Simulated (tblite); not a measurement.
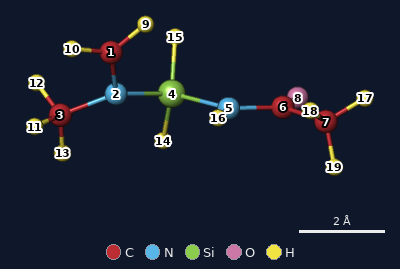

This is the input geometry for a relaxation of C₄H₁₁N₂OSi (multiplicity 2). A ball-and-stick model, seen from a free direction.

Computed with GFN2-xTB geometry optimisation, gas phase (tblite).

```xyz
19

C    -2.0291    1.1848   -0.3864
N    -1.6113   -0.2173   -0.1921
C    -2.7772   -1.0916   -0.0843
Si   -0.0926   -0.8180   -0.7519
N     1.0293    0.0938    0.2012
C     2.3746    0.0140   -0.0027
C     3.1692    0.8882    0.9399
O     2.9448   -0.6945   -0.8220
H    -1.3354    1.9425   -0.7349
H    -3.0624    1.5028   -0.1787
H    -3.5370   -0.6778    0.6000
H    -3.2635   -1.2302   -1.0655
H    -2.5334   -2.0766    0.3186
H    -0.0056   -2.2604   -0.3955
H     0.0138   -0.5144   -2.1843
H     0.6008    0.6698    0.9156
H     4.0703    1.2474    0.4412
H     2.5836    1.7467    1.2656
H     3.4514    0.2999    1.8265
```

What does the optimiser find from here?

Answer. The energy falls by 11.3 kcal/mol in 119 geometry steps. The atom that moves furthest after the best rigid fit is H18 (0.85 Å). By element the largest moves are H 0.85 Å, O 0.45 Å, C 0.34 Å, N 0.24 Å, Si 0.11 Å. Among the contacts that change: Si4–O8 3.041 → 2.689 Å, C1–N2 1.476 → 1.372 Å, Si4–H14 1.488 → 1.456 Å, C1–H10 1.101 → 1.071 Å. Among the angles between lasting bonds that change: Si4–N5–H16 114.4° → 126.3°, Si4–N5–C6 121.8° → 113.6°, N5–C6–O8 126.4° → 118.9°. Among other motions, groups turn about C6–C7 by about 30°. Cost: 1.4 s on 1 thread of Arm Neoverse N1, with other jobs on the host.

Final geometry:

```xyz
19

C    -2.0490    1.0943   -0.0544
N    -1.6971   -0.2212   -0.2191
C    -2.7976   -1.1471   -0.2948
Si   -0.1067   -0.7652   -0.6587
N     0.9508    0.3197    0.2165
C     2.2581    0.0333    0.0695
C     3.2362    0.8986    0.8248
O     2.5795   -0.8961   -0.6452
H    -1.3170    1.8531   -0.2353
H    -3.0860    1.3515    0.0203
H    -3.5160   -0.9451    0.5016
H    -3.3153   -1.0618   -1.2550
H    -2.4326   -2.1651   -0.1934
H     0.0127   -2.1232   -0.1472
H     0.1896   -0.6128   -2.0864
H     0.6646    1.0705    0.8229
H     4.2528    0.6266    0.5563
H     3.0665    1.9483    0.5937
H     3.0967    0.7510    1.8942
```

The end point in the same view:

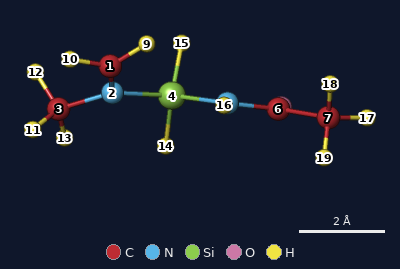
